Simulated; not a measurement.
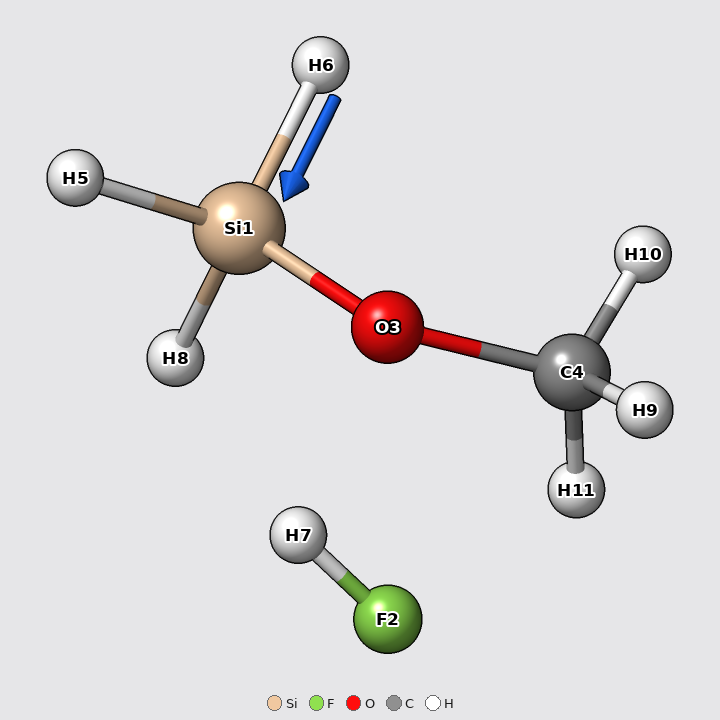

The arrows show one normal mode. Harmonic vibrations computed with RKS PBE0-D4/def2-TZVP at a stationary point of the same level.

Q: What kind of motion is it?

A: Mostly Si–H stretching.

Q: At what wavenumber does it lie?

A: 2222 cm⁻¹; it is mode 22 of 27 counted from the lowest.

The PBE0-D4/def2-TZVP vibrational analysis behind this (11 atoms in its input) took 91 s (wall time) on 4 threads of Arm Neoverse V1. The host was shared, and the program was a development build.
